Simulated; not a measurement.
# doublet GaH2F+: levels of theory compared

Wanted: a comparison of 6 runs (U-r2SCAN/STO-3G, UCAM-B3LYP/STO-3G, UHSE06/STO-3G, RPA@PBE/STO-3G, UCCSDT/STO-3G, UCCSD/STO-3G) of doublet GaH2F+. 

The results are computed with an electronic-structure code.

84 further runs of the same task are left out: 38 that didn't finish, 46 set aside as unsound or not needed.

## 1. The molecule

The species is GaH2F+ (4 atoms), meant as a doublet with charge +1. As SMILES of the parent species, `[H][Ga]([H])[F]`. The shape comes from GFN2-xTB, which is rough for such elements, and wasn't checked as a minimum. That shape belongs to the parent species and isn't relaxed for this state.

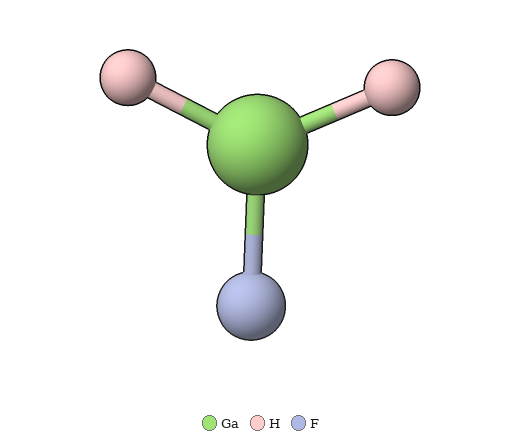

The structure, seen from a chosen angle (gallium green, hydrogen pink, fluorine light blue).

## 2. A single-point energy at U-r2SCAN/STO-3G (run 1)

File in.yaml:

```yaml
crystal:
  periodic: [false, false, false]
  atoms:
    - {symbol: Ga, position_ang: [0.051230, 0.085260, 0.000790]}
    - {symbol: H, position_ang: [1.586900, -0.059960, 0.013870]}
    - {symbol: H, position_ang: [-0.797470, 1.373580, -0.018980]}
    - {symbol: F, position_ang: [-0.840670, -1.398880, 0.004310]}
basis:
  gaussian: {orbitals: STO-3G}
total_charge: 1
magnetization: {spin_polarized: true, initial_magnetization: 1}
hamiltonian: {xc: {name: r2SCAN}}
accuracy: high
```

Command:

```bash
dft run in.yaml --threads 1 --pin off --max-ram 2610MiB --events-out events.jsonl --progress --plain --runs-dir runs
```

Output:

```text
Warning: RAYON_NUM_THREADS=1 ignored (pool sized by the plan → 1); use --threads N
Functional definition: r2SCAN
  name "r2SCAN"
  parameter k0 = 0.174
  parameter k1 = 0.065
  parameter a1 = 4.9479
  exchange = r2scan_x(k0 = k0, k1 = k1, a1 = a1)
  correlation = r2scan_c
360 factors; integrals over basis functions are off by at most 7.2e-9 eV
mean field evaluation 1: about -53784.6553 eV, gradient 3.0e2 eV
mean field evaluation 2: about -54190.3597 eV, gradient 7.1e1 eV
mean field evaluation 4: about -54152.4669 eV, gradient 1.7e2 eV
mean field evaluation 8: about -54455.2870 eV, gradient 3.6e1 eV
mean field evaluation 16: about -54466.6504 eV, gradient 1.4e0 eV
mean field evaluation 32: about -54464.8521 eV, gradient 1.1e1 eV
mean field evaluation 64: about -54465.8827 eV, gradient 8.1e-1 eV
mean field -54467.00711080 eV, -2001.6255922584 hartree, gradient 3.7e-8 eV, S^2 0.751585; 7 other end points of the search recorded, 0 dependent functions left out
reference -54467.00711162 eV, -2001.6255922885 hartree; 21, 20 occupied and 4, 5 virtual orbitals, 360 factors
Total energy: -54467.00711162 eV, -2001.6255922885 hartree
```

Run time: 11 s. Hardware: 1 thread of Arm Neoverse V1, shared host; peak memory 0.21 GiB.

## 3. The energy at UCAM-B3LYP/STO-3G (run 2)

File molecule.yaml:

```yaml
crystal:
  periodic: [false, false, false]
  atoms:
    - {symbol: Ga, position_ang: [0.051230, 0.085260, 0.000790]}
    - {symbol: H, position_ang: [1.586900, -0.059960, 0.013870]}
    - {symbol: H, position_ang: [-0.797470, 1.373580, -0.018980]}
    - {symbol: F, position_ang: [-0.840670, -1.398880, 0.004310]}
basis:
  gaussian:
    orbitals: STO-3G
total_charge: 1
magnetization:
  spin_polarized: true
  initial_magnetization: 1
hamiltonian:
  xc: {name: CAM-B3LYP}
accuracy: high
```

Command:

```bash
dft run molecule.yaml --threads 1 --pin off --max-ram 2610MiB --events-out events.jsonl --progress --plain --runs-dir runs
```

Output:

```text
Warning: RAYON_NUM_THREADS=1 ignored (pool sized by the plan → 1); use --threads N
Functional definition: CAM-B3LYP
  name "CAM-B3LYP"
  parameter alpha = 0.19
  parameter beta = 0.46
  parameter omega = 0.33/bohr
  parameter ac = 0.81
  exchange = (1 - alpha - beta)*b88_x + beta*b88_x_sr(omega) + alpha*exact_x + beta*exact_x_lr(omega)
  correlation = (1 - ac)*vwn5_c + ac*lyp_c
360 factors; integrals over basis functions are off by at most 7.2e-9 eV
123 factors; integrals over basis functions are off by at most 1.4e-9 eV
mean field evaluation 1: about -54105.7903 eV, gradient 2.5e2 eV
mean field evaluation 2: about -54203.5948 eV, gradient 8.0e1 eV
mean field evaluation 4: about -54433.5875 eV, gradient 4.4e1 eV
mean field evaluation 8: about -54462.5807 eV, gradient 1.9e1 eV
mean field evaluation 16: about -54465.5782 eV, gradient 2.5e-5 eV
mean field evaluation 32: about -54465.0161 eV, gradient 4.8e0 eV
mean field -54465.57824387 eV, -2001.5730823673 hartree, gradient 1.1e-8 eV, S^2 0.751456; 6 other end points of the search recorded, 0 dependent functions left out
reference -54465.57825579 eV, -2001.5730828055 hartree; 21, 20 occupied and 4, 5 virtual orbitals, 360 factors
Total energy: -54465.57825579 eV, -2001.5730828055 hartree
```

Wall time 4.8 s (1 thread of Arm Neoverse V1, shared host); peak memory 0.13 GiB.

Runs 3 to 5 aren't shown in full; the table further down has their settings and results.

## 4. The energy at UCCSD/STO-3G (run 6)

molecule.yaml, as its differences from that of step 3:

```diff
@@ -14,4 +14,7 @@
   initial_magnetization: 1
-hamiltonian:
-  xc: {name: CAM-B3LYP}
+correlation:
+  method: ccsd
+  frozen_orbitals: {F: 1, Ga: 9, H: 0}
 accuracy: high
+scf:
+  omitted_lower_state_checks: [cluster_reference, increment]
```

Command:

```bash
dft run molecule.yaml --threads 1 --pin off --max-ram 2610MiB --events-out events.jsonl --progress --plain --runs-dir runs
```

Output:

```text
Warning: RAYON_NUM_THREADS=1 ignored (pool sized by the plan → 1); use --threads N
[... 15 lines left out ...]
10 core orbitals not correlated: weight in the atoms' cores, before any rotation towards them, 0.999 or more for the frozen orbitals, at most 0.001 for the correlated occupied ones
[... 136 lines left out ...]
Total energy: -54423.01179451 eV, -2000.0087942060 hartree
Checks for a lower state left out: cluster_reference, increment
```

It took 2.1 s on 1 thread of Arm Neoverse V1, shared host.

## 5. All runs side by side

```csv
run,level,frozen core orbitals,energy (Eh),⟨S²⟩,wall time
1,U-r2SCAN/STO-3G,–,-2001.625592,0.752,11 s
2,UCAM-B3LYP/STO-3G,–,-2001.573083,0.751,4.8 s
3,UHSE06/STO-3G,–,-2001.269430,0.751,4.8 s
4,RPA@PBE/STO-3G,10,-2000.095220,0.751,6 s
5,UCCSDT/STO-3G,10,-2000.020681,0.751,6.9 s
6,UCCSD/STO-3G,10,-2000.008794,0.751,2.1 s
```

## 6. What came out

| quantity | value |
| --- | --- |
| run 6: total energy | -2000.00879 Eh |
| run 6: correlation energy (10 core orbitals frozen) | -89.1 mEh |
| run 6: ⟨S²⟩ of the reference determinant | 0.751 |
| run 6: T1 diagnostic | 0.029 |

What this shows: Totals of different functionals can't be ranked against each other. In runs 1, 2, 3, 4, 5, 6 the basis is minimal, so the values are rough. All runs together took 36 s, the longest 11 s.
